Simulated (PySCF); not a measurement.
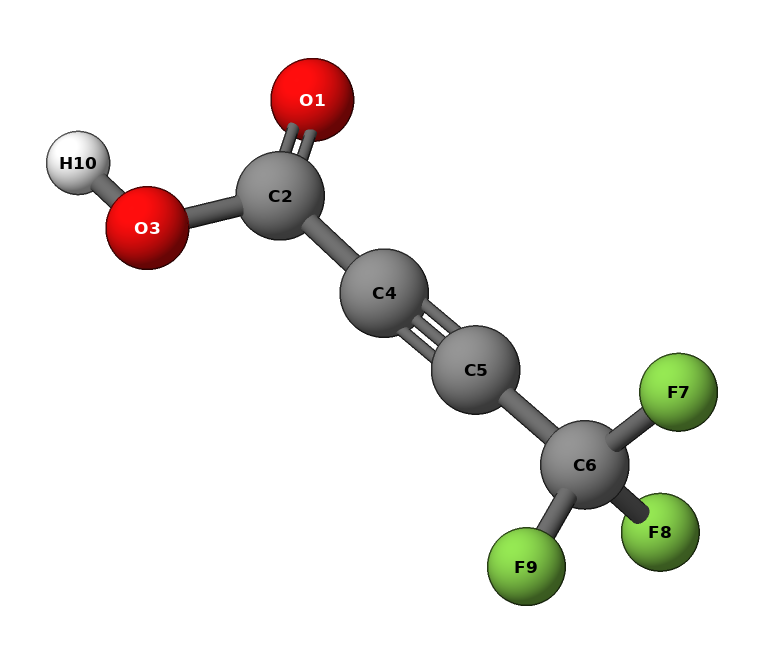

The questions are on isotropic NMR shieldings of the C atoms. The computed structure is the end point of a GFN2-xTB optimisation. No frequency run is at hand to confirm it as a minimum. Level of theory: GIAO PBE0/pcSseg-1 NMR shielding, non-relativistic, gas phase (PySCF 2.14.0).

Q: Which C atom is the most shielded (lowest chemical shift)?

A: C5 (108.4 ppm).

Q: Which C atom is the least shielded (highest chemical shift)?

A: C2 (31.5 ppm).

Q: How wide is the range of C shifts?

A: 76.9 ppm.

List the isotropic NMR shieldings of the C atoms.

```json
{"atom": "C2", "σ (ppm)": "31.5"}
{"atom": "C4", "σ (ppm)": "104.2"}
{"atom": "C5", "σ (ppm)": "108.4"}
{"atom": "C6", "σ (ppm)": "63.6"}
```

The PBE0/pcSseg-1 NMR shielding run behind this (10 atoms in its input) took 14 s of wall time on one thread of AMD EPYC 9R14, with a peak memory of 0.72 GiB. The host was shared, so the time is rough.
